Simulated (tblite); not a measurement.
Geometry relaxation of SiH₄S

SiH₄S (sulfanylsilane), SMILES [SiH3]S, computed with GFN2-xTB geometry optimisation, gas phase (tblite 0.8.0).

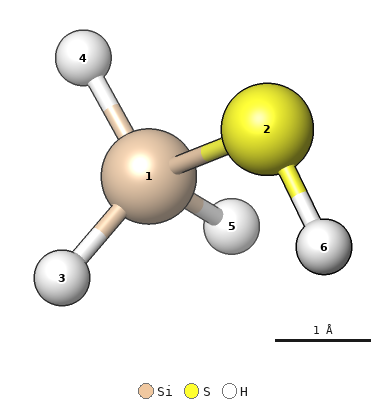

**Figure 1.** The starting structure (ball-and-stick view, seen at a tilt; atoms are numbered from 1 in the order of the input). Bond lengths as drawn: H–S 1.42 Å, H–Si 1.47 to 1.49 Å and S–Si 2.14 Å.

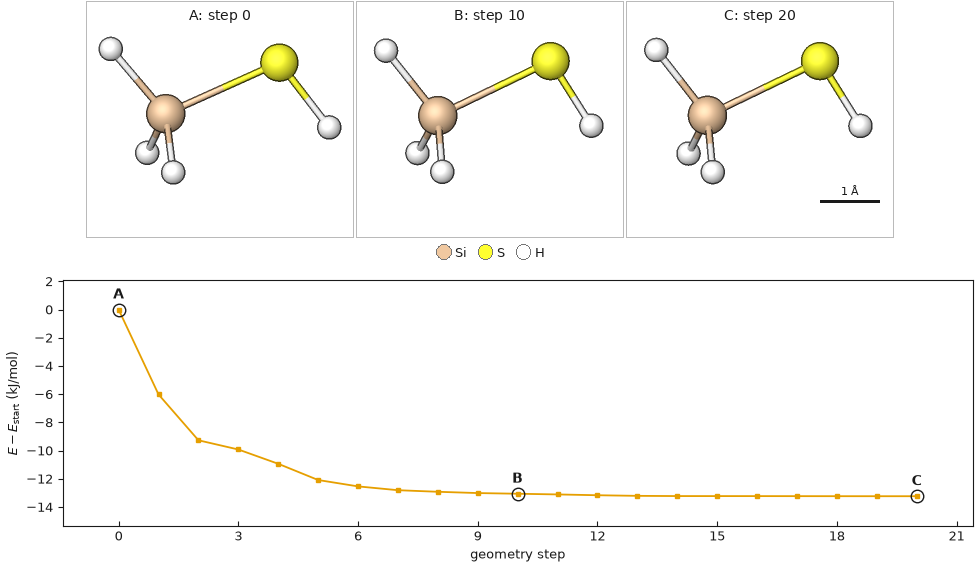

**Figure 2.** Frames of the relaxation (ball-and-stick view, seen at a tilt) above the curves, on which the letters mark them (steps are counted from 0).

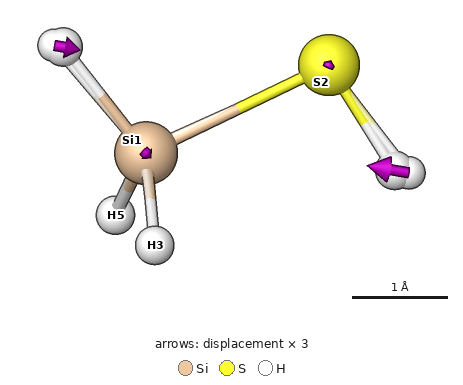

**Figure 3.** Start (faint) and end (solid) with the displacements as pink arrows, magnified 3 times (ball-and-stick view, seen at a tilt). The two geometries are laid on each other by the best rigid fit. After 20 geometry steps the energy has fallen by 13.2 kJ/mol. The largest force component goes from 1.1 to 0.004 eV/Å. The atom that moves furthest after the best rigid fit is H6 (0.15 Å). By element the largest moves are H 0.15 Å, Si 0.04 Å, S 0.03 Å. Among the contacts that change: S2–H6 1.420 → 1.324 Å, Si1–H4 1.483 → 1.451 Å, Si1–H3 1.488 → 1.457 Å, Si1–H5 1.469 → 1.457 Å. Among the angles that change: Si1–S2–H6 104.1° → 97.0°, S2–Si1–H4 106.9° → 103.1°, S2–Si1–H3 105.6° → 107.7°. (Atoms are counted from 1 in the order of the input.)

The input that produced these results follows, with the program's output.

The input
```
{"job": {"kind": "relax", "xc": "GFN2-xTB", "basis": "xTB"}, "charge": 0, "multiplicity": 1}
Si    -0.606600     0.023100    -0.004200
S      1.389300     0.764000    -0.215500
H     -0.674600    -0.556400     1.365000
H     -1.518300     1.172400    -0.222400
H     -0.791000    -1.031600    -1.009300
H      2.207500    -0.367500     0.043100
```

The first line tells a small driver script what to run in tblite; the rest is the geometry in Å.

Command:
```bash
OMP_NUM_THREADS=1 python <driver script> task.json out
```

What the program printed
```
step      E/eV     max force
  0    -191.39844    1.591
  1    -191.46083    1.062
  2    -191.49450    0.622
  3    -191.50127    0.292
  4    -191.51177    0.349
  5    -191.52369    0.368
  6    -191.52838    0.231
  7    -191.53118    0.136
  8    -191.53234    0.099
  9    -191.53328    0.093
 10    -191.53378    0.088
 11    -191.53429    0.082
 12    -191.53488    0.077
 13    -191.53533    0.055
 14    -191.53549    0.023
 15    -191.53551    0.011
 16    -191.53552    0.013
 17    -191.53555    0.020
 18    -191.53558    0.021
 19    -191.53560    0.012
 20    -191.53560    0.005
```

Trajectory as extended XYZ (Å, eV, eV/Å), 21 frames, from step=0 to step=20
```
6
Properties=species:S:1:pos:R:3:forces:R:3 step=0 energy=-191.39844
Si   -0.6066    0.0231   -0.0042   -0.3530  -0.3130   0.3350
S     1.3893    0.7640   -0.2155    1.0590  -0.8010   0.1590
H    -0.6746   -0.5564    1.3650   -0.0600   0.2460  -0.4770
H    -1.5183    1.1724   -0.2224    0.4800  -0.3990   0.1040
H    -0.7910   -1.0316   -1.0093   -0.0030   0.1670   0.1260
H     2.2075   -0.3675    0.0431   -1.1230   1.1000  -0.2460
6
Properties=species:S:1:pos:R:3:forces:R:3 step=1 energy=-191.46083
Si   -0.6116    0.0186    0.0006   -0.0430  -0.1870   0.1610
S     1.4044    0.7525   -0.2132    0.5330  -0.4490   0.0850
H    -0.6755   -0.5529    1.3582   -0.0700   0.1580  -0.2770
H    -1.5114    1.1667   -0.2209    0.4040  -0.3030   0.0900
H    -0.7911   -1.0292   -1.0075   -0.0120   0.1140   0.0870
H     2.1914   -0.3517    0.0396   -0.8130   0.6680  -0.1460
6
Properties=species:S:1:pos:R:3:forces:R:3 step=2 energy=-191.49450
Si   -0.6137    0.0114    0.0070    0.3250  -0.0330  -0.1040
S     1.4253    0.7351   -0.2099   -0.3900   0.4700  -0.1160
H    -0.6781   -0.5468    1.3475   -0.0740   0.0030   0.0690
H    -1.4960    1.1551   -0.2174    0.2610  -0.1130   0.0570
H    -0.7915   -1.0248   -1.0041   -0.0190   0.0140   0.0090
H     2.1602   -0.3259    0.0339   -0.1030  -0.3400   0.0850
6
Properties=species:S:1:pos:R:3:forces:R:3 step=3 energy=-191.50127
Si   -0.6101    0.0113    0.0055    0.2390  -0.0560  -0.0400
S     1.4199    0.7413   -0.2114   -0.1610   0.2350  -0.0650
H    -0.6788   -0.5471    1.3488   -0.0660   0.0210   0.0180
H    -1.4939    1.1545   -0.2170    0.2570  -0.1140   0.0550
H    -0.7917   -1.0249   -1.0042   -0.0150   0.0080   0.0040
H     2.1608   -0.3311    0.0351   -0.2550  -0.0940   0.0280
6
Properties=species:S:1:pos:R:3:forces:R:3 step=4 energy=-191.51177
Si   -0.6003    0.0086    0.0040    0.1210  -0.0730   0.0270
S     1.4133    0.7517   -0.2142    0.0620   0.0460  -0.0230
H    -0.6817   -0.5459    1.3489   -0.0430   0.0150   0.0050
H    -1.4824    1.1489   -0.2145    0.1970  -0.0530   0.0380
H    -0.7923   -1.0241   -1.0037   -0.0030  -0.0330  -0.0280
H     2.1497   -0.3352    0.0364   -0.3340   0.0980  -0.0180
6
Properties=species:S:1:pos:R:3:forces:R:3 step=5 energy=-191.52369
Si   -0.5825    0.0015    0.0029   -0.0340  -0.0820   0.0770
S     1.4065    0.7681   -0.2191    0.2500  -0.0870   0.0070
H    -0.6876   -0.5429    1.3481   -0.0020  -0.0220   0.0390
H    -1.4576    1.1376   -0.2093    0.0630   0.0850   0.0020
H    -0.7934   -1.0232   -1.0032    0.0210  -0.1030  -0.0780
H     2.1208   -0.3371    0.0374   -0.2990   0.2100  -0.0470
6
Properties=species:S:1:pos:R:3:forces:R:3 step=6 energy=-191.52838
Si   -0.5740   -0.0036    0.0035   -0.0680  -0.0550   0.0510
S     1.4069    0.7752   -0.2215    0.1980  -0.0490   0.0000
H    -0.6907   -0.5416    1.3480    0.0190  -0.0500   0.0750
H    -1.4436    1.1328   -0.2065    0.0010   0.1400  -0.0130
H    -0.7936   -1.0241   -1.0039    0.0360  -0.1200  -0.0820
H     2.1013   -0.3348    0.0372   -0.1860   0.1330  -0.0310
6
Properties=species:S:1:pos:R:3:forces:R:3 step=7 energy=-191.53118
Si   -0.5700   -0.0078    0.0047   -0.0630  -0.0070   0.0030
S     1.4103    0.7794   -0.2231    0.0520   0.0360  -0.0170
H    -0.6922   -0.5417    1.3495    0.0310  -0.0620   0.0840
H    -1.4348    1.1324   -0.2050   -0.0130   0.1350  -0.0150
H    -0.7931   -1.0268   -1.0058    0.0500  -0.0990  -0.0550
H     2.0860   -0.3315    0.0366   -0.0570  -0.0030   0.0000
6
Properties=species:S:1:pos:R:3:forces:R:3 step=8 energy=-191.53234
Si   -0.5698   -0.0093    0.0051   -0.0520   0.0150  -0.0150
S     1.4125    0.7814   -0.2240   -0.0350   0.0570  -0.0190
H    -0.6921   -0.5431    1.3517    0.0360  -0.0510   0.0520
H    -1.4322    1.1351   -0.2048    0.0030   0.0980  -0.0100
H    -0.7919   -1.0297   -1.0076    0.0560  -0.0640  -0.0190
H     2.0798   -0.3305    0.0364   -0.0070  -0.0560   0.0120
6
Properties=species:S:1:pos:R:3:forces:R:3 step=9 energy=-191.53328
Si   -0.5712   -0.0099    0.0052   -0.0400   0.0240  -0.0170
S     1.4136    0.7839   -0.2250   -0.0880   0.0290  -0.0110
H    -0.6911   -0.5453    1.3546    0.0370  -0.0270  -0.0050
H    -1.4306    1.1397   -0.2050    0.0240   0.0470  -0.0020
H    -0.7897   -1.0336   -1.0095    0.0590  -0.0170   0.0240
H     2.0752   -0.3307    0.0365    0.0080  -0.0560   0.0110
6
Properties=species:S:1:pos:R:3:forces:R:3 step=10 energy=-191.53378
Si   -0.5730   -0.0098    0.0050   -0.0300   0.0190  -0.0080
S     1.4128    0.7853   -0.2257   -0.0870  -0.0140   0.0000
H    -0.6897   -0.5471    1.3562    0.0350  -0.0090  -0.0420
H    -1.4297    1.1434   -0.2053    0.0330   0.0180   0.0020
H    -0.7873   -1.0361   -1.0101    0.0560   0.0090   0.0450
H     2.0732   -0.3317    0.0367   -0.0060  -0.0240   0.0030
6
Properties=species:S:1:pos:R:3:forces:R:3 step=11 energy=-191.53429
Si   -0.5754   -0.0093    0.0048   -0.0170   0.0100   0.0040
S     1.4105    0.7862   -0.2262   -0.0630  -0.0520   0.0100
H    -0.6877   -0.5490    1.3568    0.0280   0.0040  -0.0650
H    -1.4283    1.1473   -0.2055    0.0310  -0.0010   0.0040
H    -0.7839   -1.0384   -1.0099    0.0460   0.0240   0.0530
H     2.0710   -0.3329    0.0369   -0.0260   0.0150  -0.0060
6
Properties=species:S:1:pos:R:3:forces:R:3 step=12 energy=-191.53488
Si   -0.5784   -0.0086    0.0045   -0.0010   0.0000   0.0140
S     1.4064    0.7865   -0.2268   -0.0210  -0.0720   0.0160
H    -0.6847   -0.5512    1.3562    0.0150   0.0110  -0.0680
H    -1.4256    1.1520   -0.2056    0.0180  -0.0120   0.0040
H    -0.7788   -1.0406   -1.0085    0.0290   0.0270   0.0480
H     2.0673   -0.3340    0.0370   -0.0400   0.0450  -0.0130
6
Properties=species:S:1:pos:R:3:forces:R:3 step=13 energy=-191.53533
Si   -0.5806   -0.0082    0.0045    0.0100  -0.0010   0.0140
S     1.4023    0.7858   -0.2271    0.0130  -0.0520   0.0120
H    -0.6820   -0.5529    1.3544    0.0020   0.0070  -0.0430
H    -1.4223    1.1555   -0.2056   -0.0010  -0.0100   0.0020
H    -0.7739   -1.0420   -1.0063    0.0110   0.0160   0.0280
H     2.0629   -0.3343    0.0369   -0.0350   0.0400  -0.0120
6
Properties=species:S:1:pos:R:3:forces:R:3 step=14 energy=-191.53549
Si   -0.5810   -0.0081    0.0047    0.0100   0.0060   0.0050
S     1.4008    0.7850   -0.2270    0.0180  -0.0140   0.0030
H    -0.6811   -0.5532    1.3528   -0.0030  -0.0020  -0.0150
H    -1.4208    1.1562   -0.2054   -0.0110  -0.0030   0.0000
H    -0.7721   -1.0420   -1.0048    0.0030   0.0020   0.0120
H     2.0605   -0.3339    0.0367   -0.0170   0.0120  -0.0060
6
Properties=species:S:1:pos:R:3:forces:R:3 step=15 energy=-191.53551
Si   -0.5806   -0.0080    0.0048    0.0070   0.0090   0.0000
S     1.4010    0.7847   -0.2270    0.0110   0.0030  -0.0010
H    -0.6813   -0.5531    1.3523   -0.0030  -0.0060  -0.0050
H    -1.4208    1.1558   -0.2053   -0.0110  -0.0010  -0.0010
H    -0.7720   -1.0418   -1.0045    0.0030  -0.0020   0.0080
H     2.0600   -0.3336    0.0366   -0.0070  -0.0050  -0.0020
6
Properties=species:S:1:pos:R:3:forces:R:3 step=16 energy=-191.53552
Si   -0.5803   -0.0078    0.0048    0.0040   0.0100  -0.0020
S     1.4014    0.7846   -0.2270    0.0060   0.0110  -0.0030
H    -0.6815   -0.5531    1.3521   -0.0020  -0.0060  -0.0010
H    -1.4211    1.1556   -0.2053   -0.0100   0.0000  -0.0010
H    -0.7721   -1.0417   -1.0042    0.0040  -0.0020   0.0070
H     2.0597   -0.3336    0.0365   -0.0020  -0.0120   0.0000
6
Properties=species:S:1:pos:R:3:forces:R:3 step=17 energy=-191.53555
Si   -0.5797   -0.0072    0.0049   -0.0010   0.0090  -0.0050
S     1.4022    0.7848   -0.2270   -0.0010   0.0180  -0.0040
H    -0.6817   -0.5534    1.3515   -0.0010  -0.0060   0.0030
H    -1.4218    1.1553   -0.2053   -0.0070   0.0000   0.0000
H    -0.7719   -1.0416   -1.0035    0.0050  -0.0020   0.0040
H     2.0591   -0.3338    0.0363    0.0040  -0.0200   0.0020
6
Properties=species:S:1:pos:R:3:forces:R:3 step=18 energy=-191.53558
Si   -0.5791   -0.0062    0.0048   -0.0050   0.0050  -0.0050
S     1.4031    0.7851   -0.2271   -0.0060   0.0180  -0.0030
H    -0.6819   -0.5541    1.3508    0.0010  -0.0020   0.0050
H    -1.4228    1.1553   -0.2054   -0.0030  -0.0010   0.0000
H    -0.7712   -1.0418   -1.0024    0.0060   0.0000   0.0010
H     2.0582   -0.3344    0.0361    0.0060  -0.0200   0.0020
6
Properties=species:S:1:pos:R:3:forces:R:3 step=19 energy=-191.53560
Si   -0.5790   -0.0052    0.0048   -0.0050   0.0010  -0.0020
S     1.4035    0.7856   -0.2273   -0.0040   0.0090   0.0000
H    -0.6818   -0.5547    1.3502    0.0020   0.0020   0.0040
H    -1.4236    1.1556   -0.2054   -0.0010  -0.0020   0.0000
H    -0.7702   -1.0420   -1.0014    0.0050   0.0020  -0.0010
H     2.0574   -0.3352    0.0359    0.0030  -0.0120   0.0000
6
Properties=species:S:1:pos:R:3:forces:R:3 step=20 energy=-191.53560
Si   -0.5791   -0.0050    0.0047   -0.0020  -0.0010   0.0000
S     1.4034    0.7858   -0.2273   -0.0010   0.0010   0.0020
H    -0.6816   -0.5549    1.3502    0.0010   0.0040   0.0020
H    -1.4238    1.1559   -0.2055   -0.0010  -0.0020   0.0000
H    -0.7697   -1.0421   -1.0011    0.0040   0.0020  -0.0020
H     2.0571   -0.3356    0.0359   -0.0010  -0.0040  -0.0020
```

Results in brief

```csv
quantity,value
outcome,converged
total energy,−191.5356 eV
hardware,"1 CPU thread, shared host"
peak memory,0.19 GiB
```

Time and hardware: the GFN2-xTB geometry optimisation behind this (6 atoms in its input) took 0.04 s of wall time on one thread of Intel Xeon 6975P-C. The machine was shared with other jobs.
